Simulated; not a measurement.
Single-point calculation, with input and output: MoS2

System: MoS2 (slab, 6 atoms in the cell).
Method: DFT PBE+D3(BJ), scalar-relativistic, plane waves, PAW, PAW set soft_1, no spin polarisation.

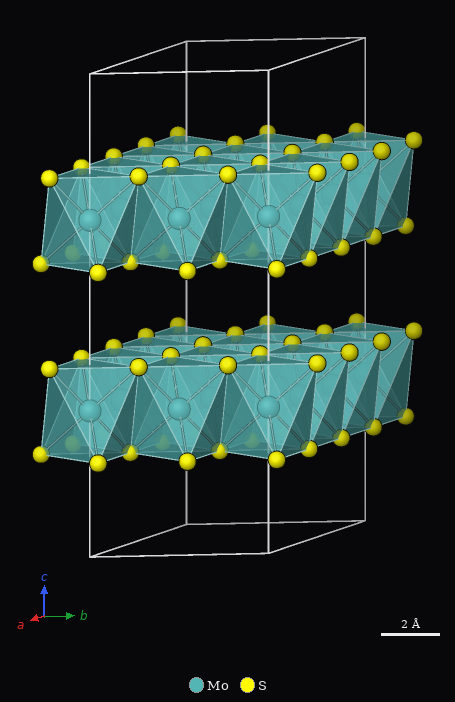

Figure 1. The structure (polyhedral view of the 3 × 2 repeat of the cell, with the vacuum cut short, seen slightly off an axis; polyhedra are completed across the faces of the cell).

## Input file
```yaml
crystal:
  lattice:
    - [3.1348192578, 0.0, 0.0]
    - [-1.5674096289, 2.7148331136, 0.0]
    - [0.0, 0.0, 23.9379460461]
  atoms:
    - { symbol: Mo, position: [0.0, 0.0, 0.2552218348] }
    - { symbol: S, position: [0.3333333333, 0.6666666667, 0.3224576164] }
    - { symbol: S, position: [0.6666666667, 0.3333333333, 0.1879860532] }
    - { symbol: Mo, position: [0.0, 1.0, 0.533398292] }
    - { symbol: S, position: [0.3333333333, 1.6666666667, 0.6006340736] }
    - { symbol: S, position: [0.6666666667, 1.3333333333, 0.4661625104] }
basis:
  ecutwfc: 420
kpoints:
  mp_grid: { grid: [12, 12, 1] }
hamiltonian:
  xc: pbe
  pseudopotentials: { kind: paw, paw: { folder: soft_1 } }
  dispersion: d3bj
scf:
  occupations: { method: gaussian, width: 0.1 }
output:
  forces: true
  eigenvalues: true
  write_density: true
  write_potential: true
  elf: true
  volumetric_format: npy
efield:
  axis: 3
  dipole_correction: true
  ramp_width: 0.04
```

Hardware: 1 thread of AMD EPYC (Zen 3), 32 GiB of memory available, shared host.

Launch command:
```bash
dft run input.yaml --threads 1 --pin off --max-ram 3072MiB --backend cpu --events-out ev --progress --plain --runs-dir out
```

## The program's output
```
Engine: dft, x86_64-unknown-linux-gnu
Pseudopotentials: kind: paw
Pseudopotential: Mo, paw, valence charge 14, recommended cutoff 420 eV (normal), [file]
Pseudopotential: S, paw, valence charge 6, recommended cutoff 420 eV (normal), [file]
Functional definition: PBE
  parameter kappa = 0.804
  parameter beta = 0.06672455060314922
  exchange = pbe_x(kappa = kappa, mu = beta*pi^2/3)
  correlation = pbe_c(beta = beta)
Crystal: 6 atoms, lattice volume = 203.724 Å³
Basis set: ecut = 420 eV, 3957 PW (Γ), exchange–correlation on 48×48×324 points (8 copies of the dense FFT grid, shifted against one another)
Bands: 32, of which v1, the nominal top of the filled ones, is band 26 counted from 1 (25 counted from 0)
Symmetry: 6 space group operations
k-points: 19 of 144 (time reversal used)
Non-local potential: Mo, projectors of the file, l = 0: 3, l = 1: 2, l = 2: 2, l = 3: 1
Non-local potential: S, projectors of the file, l = 0: 2, l = 1: 2, l = 2: 1
PAW form: soft (Blöchl's): semilocal exchange-correlation on the pseudo side does not see the compensation charge
PAW one-centre angular grid: Mo, 590 points (default); XC on 64 Gauss nodes
PAW one-centre angular grid: S, 110 points (default); XC on 64 Gauss nodes
Initial density: superposition of atomic densities (neutral atoms: chi_scale 0, normalization atom)
Initial wavefunctions: pseudopotential atomic-orbital guess
Functional: x = pbe(κ = 0.804, μ = 0.2195149727645171), c = pbe(β = 0.06672455060314922)
SCF iter   1: F=—  HF=-13529.222443 eV  |F-HF|=—  |Δ(HF+E_count)|=         —  Δρ=6.59e-2  dr2=1.50e1  ethr=3.10e-3  p=0.000 e·Å  D=4.09e-7 V/Å  ΔV_dip=-0.00 eV  dr2_dipole=4.11e-7  V_vac-E_F(+/−)=5.44/5.44 eV  ⟨swp⟩=10.0  Hψ=3724  notcnv=0
efield: sawtooth ramp at fractional position 0.8743 (placed from the atoms, in the widest stretch of the axis that holds none; the zero of the levels goes with the place), width 0.0400; the density the first Hamiltonian is built on has a dipole p = 0.000 e·Å; the dipole correction subtracts the counter field D = 4.09e-7 V/Å, which shifts the + side's vacuum level by -0.00 eV against the − side's; the planar-averaged density in the ramp window peaks in size at 9.1e-7 e/Å³
preconditioner: auto → LDOS  [metal: Δε(μ)=0.020 eV  Ē_g=8.288 eV  σ=0.100 eV  W_gap=0.11  n_scr=16 (ndim 8)  ℏωp=15.6 eV  f_vac=0.444  D(μ)=3.28/eV (n_scr^D=12)  β→1.0]
SCF iter   2: F=—  HF=-13526.879858 eV  |F-HF|=—  |Δ(HF+E_count)|=    2.34e0  Δρ=3.80e-2  dr2=3.04e0  ethr=3.10e-3  p=-0.001 e·Å  D=-6.72e-4 V/Å  ΔV_dip=0.02 eV  dr2_dipole=3.37e-5  V_vac-E_F(+/−)=4.74/4.72 eV  ⟨swp⟩=3.6  Hψ=1735  notcnv=0  defer=21
SCF iter   3: F=—  HF=-13526.219081 eV  |F-HF|=—  |Δ(HF+E_count)|=   6.61e-1  Δρ=9.34e-3  dr2=2.35e-1  ethr=3.10e-3  p=0.000 e·Å  D=1.32e-4 V/Å  ΔV_dip=-0.00 eV  dr2_dipole=8.67e-5  V_vac-E_F(+/−)=5.20/5.21 eV  ⟨swp⟩=3.1  Hψ=1494  notcnv=0  defer=18
SCF iter   4: F=—  HF=-13526.157080 eV  |F-HF|=—  |Δ(HF+E_count)|=   6.20e-2  Δρ=1.35e-3  dr2=3.37e-3  ethr=4.52e-4  p=-0.000 e·Å  D=-1.45e-4 V/Å  ΔV_dip=0.00 eV  dr2_dipole=4.17e-5  V_vac-E_F(+/−)=5.11/5.11 eV  ⟨swp⟩=2.7  Hψ=1325  notcnv=0  defer=18
SCF iter   5: F=—  HF=-13526.157940 eV  |F-HF|=—  |Δ(HF+E_count)|=   8.60e-4  Δρ=2.34e-4  dr2=9.66e-5  ethr=6.49e-6  p=0.000 e·Å  D=6.14e-5 V/Å  ΔV_dip=-0.00 eV  dr2_dipole=5.13e-6  V_vac-E_F(+/−)=5.09/5.09 eV  ⟨swp⟩=2.2  Hψ=1018  notcnv=0  defer=18
SCF iter   6: F=—  HF=-13526.157936 eV  |F-HF|=—  |Δ(HF+E_count)|=   4.03e-6  Δρ=6.10e-5  dr2=6.99e-6  ethr=1.86e-7  p=-0.000 e·Å  D=-4.62e-5 V/Å  ΔV_dip=0.00 eV  dr2_dipole=8.79e-8  V_vac-E_F(+/−)=5.09/5.09 eV  ⟨swp⟩=2.5  Hψ=1301  notcnv=0  defer=18
SCF iter   7: F=—  HF=-13526.157938 eV  |F-HF|=—  |Δ(HF+E_count)|=   2.11e-6  Δρ=1.54e-5  dr2=6.09e-7  ethr=1.34e-8  p=0.000 e·Å  D=1.88e-5 V/Å  ΔV_dip=-0.00 eV  dr2_dipole=1.56e-9  V_vac-E_F(+/−)=5.09/5.09 eV  ⟨swp⟩=2.8  Hψ=1242  notcnv=0  defer=18
SCF iter   8: F=-13526.157938 eV  HF=-13526.157938 eV  |F-HF|=3.26e-8  |Δ(HF+E_count)|=   5.14e-8  Δρ=3.77e-6  dr2=2.92e-8  ethr=1.92e-10  p=0.000 e·Å  D=4.15e-7 V/Å  ΔV_dip=-0.00 eV  dr2_dipole=3.59e-10  V_vac-E_F(+/−)=5.09/5.09 eV  ⟨swp⟩=18.2  Hψ=6126  notcnv=0
SCF 1 converged in 8 iterations: F = -13526.157938 eV  dr2 = 2.92e-8
  greatest PAW one-centre occupation: 0.999 electrons in one spin orbital (limit 2), on the Mo atom at site 3 (counted from 0), in its partial waves of l = 0
```

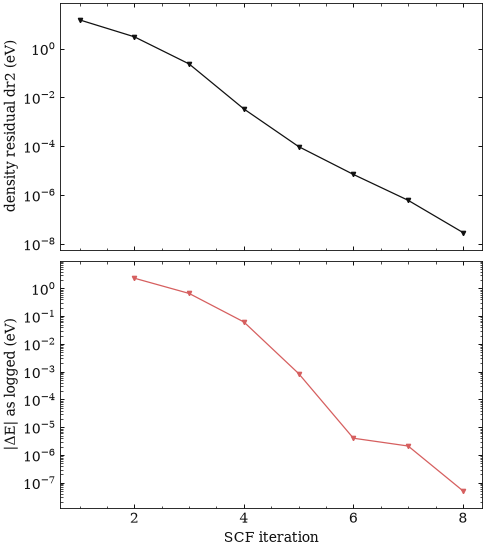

Figure 2. Convergence of the self-consistent field: density residual dr2 and size of the energy change against the SCF iteration. The residual falls at every step.

```
WARN: The input density's exchange-correlation potential varies sharply where the density is thin. Do not read a vacuum level from v_tot or v_xc, or from such a field of the output density. On a cell that repeats whose density bears no net charge and no dipole along the vacuum's axis use v_es (v_loc + v_h of the components); under efield.dipole_correction with no amplitude use v_es + v_field, which holds any external_charges[].barrier, or the levels of the report's work_function block, which leave it out; under a non-zero efield.amplitude the vacuum is tilted and has no level; on a cell that repeats and bears such a dipole with no correction it is tilted too, and efield.dipole_correction with no amplitude gives each side of its ramp a level where efield: is served; in a cell that repeats whose density bears a net charge (total_charge, or a fill off its count) it is curved and has none; of a slab under crystal.periodic whose density bears no net charge use v_es, which has a level on each side, short of where the two are joined; of another it falls or rises all the way out and has none; of a slab beside external_charges read slab_vacuum_level instead, which it has where they leave it neutral. The grid or the basis barely resolves most such structure, and the values can differ between equally converged runs; as a rule a tighter scf.convergence.dr2_threshold does not remove it. Where the density itself ripples (under the LDA too) a higher basis.ecutwfc lessens it. The files hold the spikes' plane waves up to the density's cutoff. Files: v_tot and the like, and their columns of v_z.tsv (output.write_potential); v_xc and the like, and their columns of v_comp_z.tsv (output.write_potential_components); where files of the output density stand in their place, no point of their own thin density is over the threshold below, and this is of outcome.potential() and, of a run that writes arrays (npy), the arrays of these names. Measured: with its Gaussian average of σ = 0.25 Å subtracted twice, the exchange-correlation potential is over 0.1 eV at 114 of the grid points where the equally averaged density (valence and model cores) is under 1e-3 e/Å³, and 0.149 eV at the most among them, at an averaged density of 1.8e-8 e/Å³. See output.write_potential in the manual, Limitations
SCF converged after 8 iterations
Free energy (F): -13526.157938 eV
Harris-Foulkes:  -13526.157938 eV  (|F-HF|=3.26e-8)
Internal energy: -13526.139764 eV  (E = F + TS)
E sigma→0 (E₀):  -13526.148851 eV
Entropy (-TS):   -0.018173 eV (-3.029 meV/atom)
Fermi energy:    3.426482 eV
Dipole field:    D = -0.000025 V/Å  (p = -0.000028 e·Å, saw-weighted, corrected)
Work function:   Φ+ = 5.0926 eV   Φ− = 5.0920 eV
Levels:          The Fermi level and band energies are counted from a zero that moves with the ramp; work functions are not
--- Per-component energies (eV) ---
  E_band       = -709.514240
  E_kinetic    = 1267.387853
  E_local      = -31499.653614  (includes V_loc(G=0)·N_el)
  E_nonlocal   = 434.345360
  E_hartree    = 15107.818916
  E_xc         = -707.839390
  E_vxc        = -770.052442  (∫ρ·V_xc dr)
  E_paw        = -8857.324429  (= ΣΔE_a)
  E_vpaw       = -357.181766  (= ΣTr[D̂ρ^β])
  E_aug_tail   = 0.000091  (compensation charges beyond the density's cutoff)
  E_efield     = 0.000000  (sawtooth field / dipole correction)
  E_vefield    = 0.000000  (∫n·V_field dr)
  E_ewald      = 10731.288045
  E_disp       = -2.162595  (pairwise vdW)
  E_smearing   = -0.018173  (= −TS)
  E_closure    = 0.000000  (closes the sum)
  Σ components = -13526.157938   (vs F -13526.157938, Δ=0.00e0)
--- Forces (eV/Å), atoms counted from 1 ---
  atom   1  Mo     0.00000000    -0.00000000     0.05055819
  atom   2  S      0.00000000     0.00000000     0.06128200
  atom   3  S     -0.00000000    -0.00000000     0.02863639
  atom   4  Mo    -0.00000000     0.00000000    -0.05059485
  atom   5  S      0.00000000     0.00000000    -0.02866138
  atom   6  S     -0.00000000     0.00000000    -0.06130837
  max |Σ_I F_I| component: 8.80e-5 eV/Å
--- Band table (eV; the first three rows and the last of 19) ---
  k-point 0: bands = ["-58.3369", "-58.3369", "-32.4166", "-32.4166", "-32.2675", "-32.2675", "-32.2675", "-32.2675", "-11.5715", "-11.5094", "-10.4717", "-10.3761", "-3.2123", "-2.9255", "-0.2670", "-0.2670", "-0.2647", "-0.2647", "-0.0319", "0.6458", "2.1209", "2.5846", "2.5861", "2.5861", "2.5875", "2.5875", "3.3825", "3.3825", "3.4017", "3.4017", "6.6441", "6.6441"]
  k-point 1: bands = ["-58.3339", "-58.3339", "-32.4109", "-32.4109", "-32.2966", "-32.2966", "-32.2741", "-32.2741", "-11.4579", "-11.3959", "-10.4282", "-10.3359", "-3.0658", "-2.7791", "-0.8800", "-0.7114", "-0.2026", "-0.1993", "0.4787", "0.9528", "1.8694", "1.9390", "2.2089", "2.2169", "2.2435", "2.5526", "3.5140", "3.6074", "3.7285", "3.7449", "6.2962", "6.3230"]
  k-point 2: bands = ["-58.3256", "-58.3256", "-32.3955", "-32.3955", "-32.3754", "-32.3754", "-32.2922", "-32.2922", "-11.1331", "-11.0720", "-10.3039", "-10.2212", "-2.6661", "-2.3831", "-1.5137", "-1.3334", "-0.0809", "-0.0748", "0.4397", "0.5094", "1.0203", "1.3578", "1.7474", "1.7603", "2.1442", "2.3896", "3.6352", "3.8475", "4.1179", "4.1409", "5.7812", "5.9329"]
  k-point 18: bands = ["-58.2860", "-58.2859", "-32.5620", "-32.5620", "-32.5620", "-32.5620", "-32.3198", "-32.3198", "-9.2974", "-9.2974", "-9.2879", "-9.2879", "-2.2794", "-2.2794", "-2.2564", "-2.2563", "-2.1118", "-2.0503", "-0.5023", "-0.5023", "-0.4829", "-0.4829", "-0.4687", "-0.3600", "3.7734", "3.7734", "3.9457", "3.9457", "4.4534", "4.4635", "6.5554", "6.5554"]
```

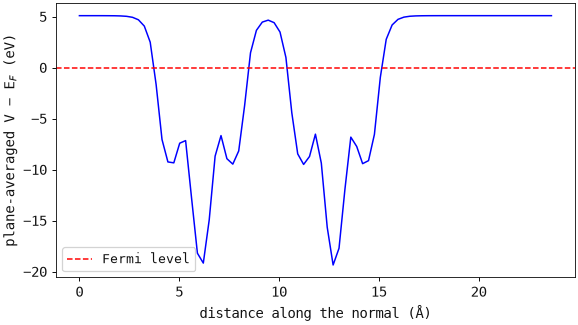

Figure 3. Plane average of the electrostatic potential energy of an electron across the cell, from the Fermi level. The vacuum level lies 5.09 eV above the Fermi level.

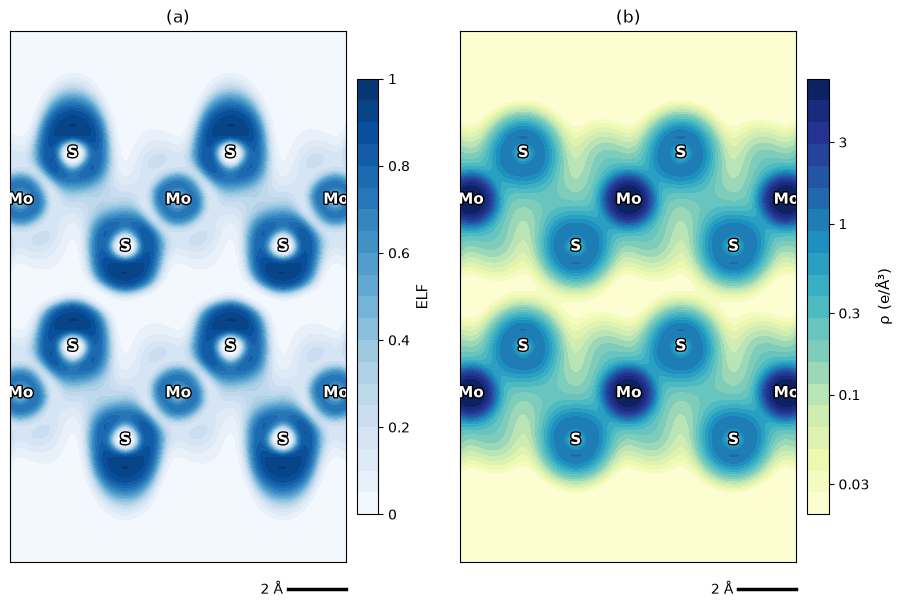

Figure 4. (a) electron localisation function; (b) valence pseudo-density on the (110) plane of the calculation cell, a cut from vacuum to vacuum. Atoms in the plane: Mo and S. Mo–S (2.42 Å): ρ at the midpoint is about 0.56 e/Å³; the ELF is about 0.40 at the midpoint. The density dies away to nearly zero in the vacuum. The strong features right at Mo lie inside the PAW spheres (semicore, d or f shells) and say nothing about bonding. The fields are those of the smooth PAW valence density.

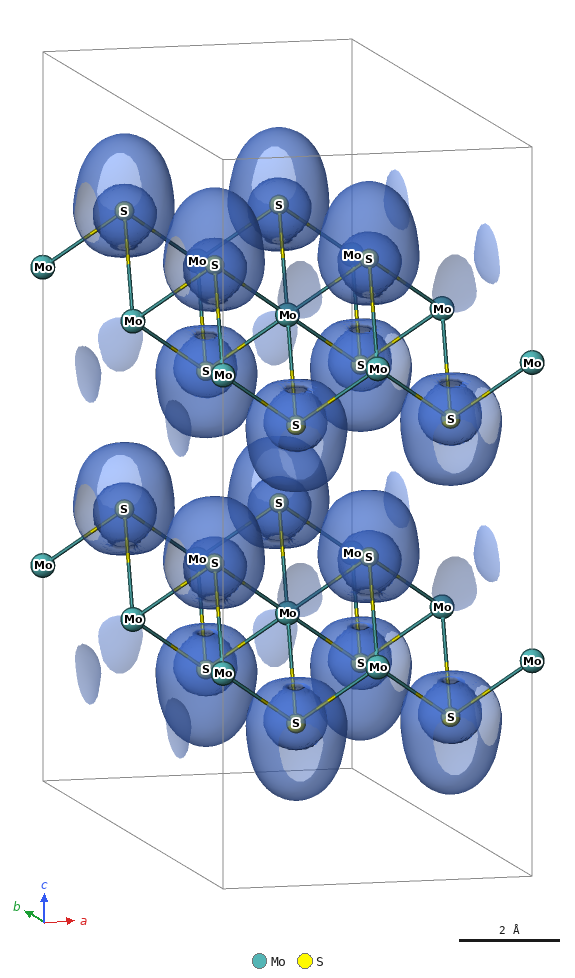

Figure 5. Isosurface of the electron localisation function at 0.75 (blue), seen at an oblique angle. Core shells and regions of very low density are left out. Sticks mark near contacts. Counts are for one cell; the picture repeats the cell along the surface.  Values along the shortest contacts: Mo–S (2.42 Å): the ELF is about 0.40 at the midpoint.

## Key numbers

| quantity | value |
| --- | --- |
| outcome | converged |
| electrons treated | 52 |
| free energy | −13526.1579 eV |
| work function, top face | 5.09 eV |
| work function, bottom face | 5.09 eV |
| Fermi energy | 3.426 eV |
| gap on the k-point mesh | none (metallic) |
| work function (upper face) | 5.09 eV |
| largest force (length of the vector) | 0.061 eV/Å |
| wall time | 14 s |
| peak memory | 0.47 GiB |

Warnings of the run: the exchange-correlation potential is rough where the density is thin.
